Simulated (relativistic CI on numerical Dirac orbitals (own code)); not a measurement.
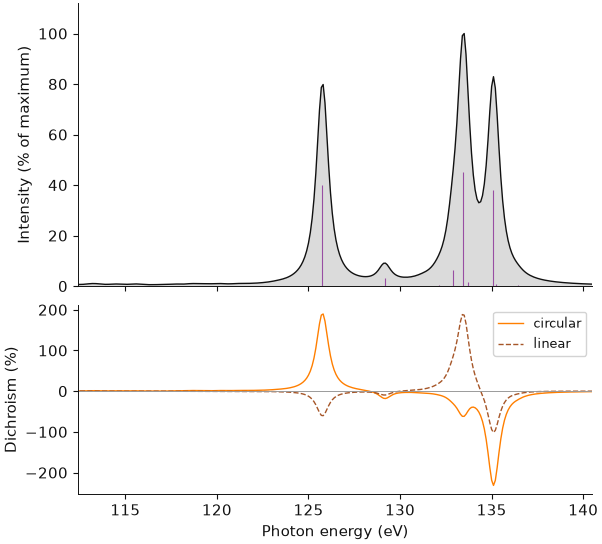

Computed core-level spectrum (absorption) of an ion of charge +3 in no crystal field (free ion). Sticks are the strongest transitions, on a scale of their own. Multiplet model: relativistic Dirac–Coulomb–Breit theory, one configuration a step, Slater integrals scaled by 0.7, 300 K, Voigt broadening (Lorentzian 0.75 eV, Gaussian 0.2 eV full widths), computed with a radial Dirac CI code. Dichroism is for the ground state at zero temperature, magnetised by a magnetic field of 10 T along z (linear: z less the mean of x and y).

Identify the element and the shell or line.

Answer. N₄,₅ X-ray absorption of Pr³⁺ (praseodymium, Z = 59), initial configuration [Xe] 4f². The main maxima lie at 125.8 eV (80), 129.2 eV (9), 133.5 eV (100) and 135.1 eV (83), heights in % of the largest; the centroid is at 131.2 eV. The ground state has S = 0.97. The circular dichroism (Δm = −1 less Δm = +1) is largest at 135.1 eV, −232 % of the isotropic maximum. The magnetised ground state has ⟨Lz⟩ = −4.77 and ⟨Sz⟩ = 0.77.

Caveat: free-ion energies, so absolute edge positions are off by a few eV from solids; core and valence shell share one n, so the strongest features autoionise and are far broader and can lie several eV off in experiment.
